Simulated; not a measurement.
**H$_{2}$O$_{2}$Si···H$_{2}$: density, localisation and related maps**

Input

```
crystal:
  periodic: [false, false, false]
  atoms:
    - { symbol: Si, position_ang: [0.0, 0.0, 0.0] }
    - { symbol: H, position_ang: [0.9994, 0.0, 1.3254] }
    - { symbol: H, position_ang: [1.5827, 0.0, 0.5009] }
    - { symbol: O, position_ang: [-0.7913, 1.3709, -0.5594] }
    - { symbol: H, position_ang: [-1.7491, 1.1401, -0.7818] }
    - { symbol: O, position_ang: [-0.7913, -1.3709, -0.5594] }
    - { symbol: H, position_ang: [-1.2459, -1.8365, 0.2129] }
basis:
  gaussian: { orbitals: def2-SVP }
hamiltonian:
  xc: b3lyp
  dispersion: d4
relax:
  f_tol: 0.15
  max_steps: 25
  restrain:
    - { distance: [1, 2], at: 0.66, k: 30.0 }
    - { distance: [0, 1], at: 2.66, k: 30.0 }
    - { distance: [0, 2], at: 2.66, k: 30.0 }
output:
  orbitals: {}
```

Run with:

```sh
dft run input.yaml --threads 1 --pin off --max-ram 2048MiB --backend cpu --events-out ev --progress --plain --runs-dir out
```

The fields are those of the run's last geometry, not of the input's.

Not at a stationary point (largest force 1.7 eV/Å).

All numbers below come from an electronic-structure code, RKS B3LYP-D4/def2-SVP.

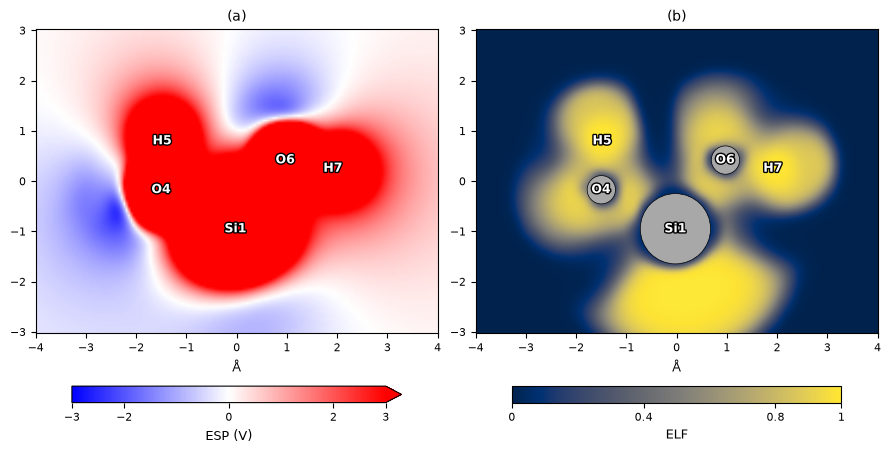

Figure 1. (a) electrostatic potential; (b) ELF on the plane of atoms Si1, O4 and H5. Grey discs cover the atomic cores in the ELF map.

Read the bonding off the picture.

- Atoms in the plane: Si, O and H.
- Si–O (1.67 Å): the ELF peaks at about 0.90 between the atoms; a polar covalent bond.
- O–H (0.97 Å): the ELF climbs to about 1 towards the hydrogen, as it does in any bond to H; an ordinary covalent bond to hydrogen.
- The ELF also peaks beside Si1, O4 and O6, away from the bonds: lone-pair regions.
- Outside the dense part of the complex the potential is most negative (−2.3 V) near O4.

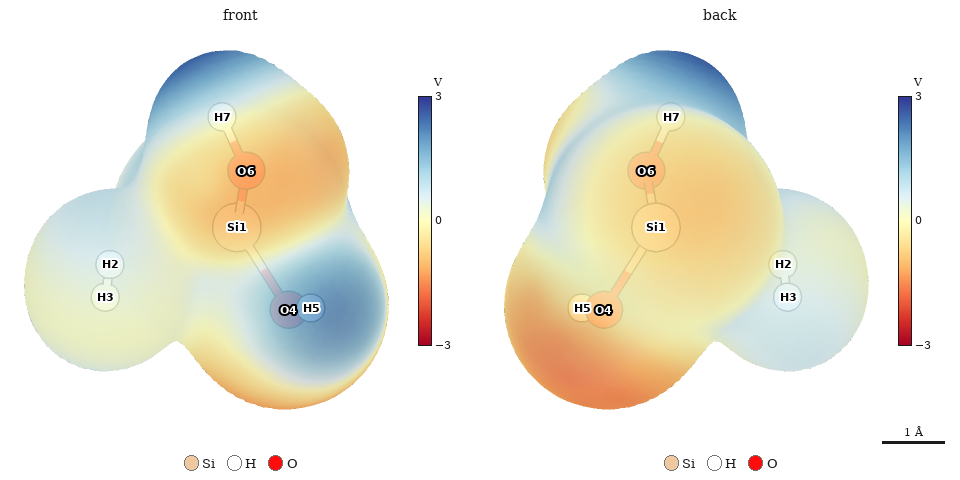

Figure 2. The electrostatic potential painted on the density surface at 0.002 e/bohr³, seen from the front and from behind; the colour scale runs from red (negative) to blue (positive).

Where is the surface potential most negative and most positive?

The most negative region (about −1.6 V, or −37 kcal/mol for a unit charge) lies over O4, the most positive (about +2.5 V, or +58 kcal/mol for a unit charge) over H7. O4 is a likely acceptor of a hydrogen bond.

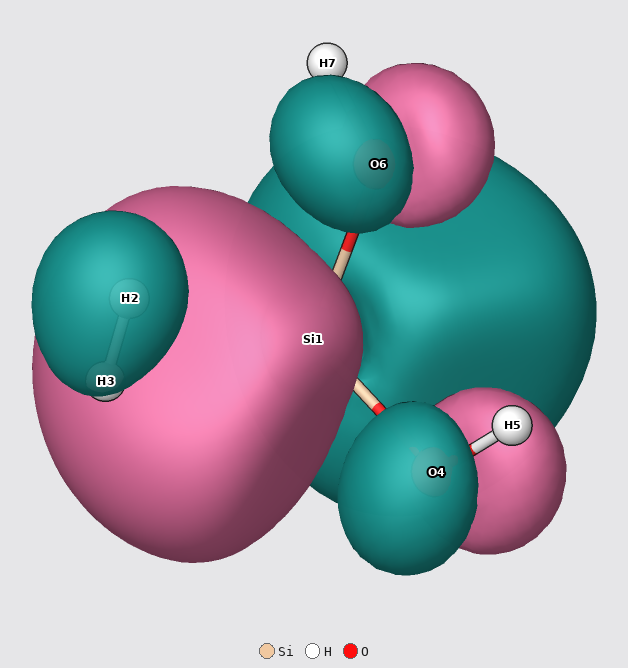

Figure 3. One frontier orbital at ±0.08 Å⁻³ᐟ² (teal and pink are the two phases), seen at a tilt.

Which orbital is it: HOMO or LUMO?

The LUMO, at −0.86 eV. It lies mainly on Si1 (about 75 %), O4 (about 10 %) and O6 (about 10 %).

Time and hardware: the B3LYP-D4/def2-SVP relaxation behind this (7 atoms in its input) needed 35 s on one thread of Arm Neoverse V1, with a peak memory of 0.12 GiB. The host was shared, and the program was a development build.
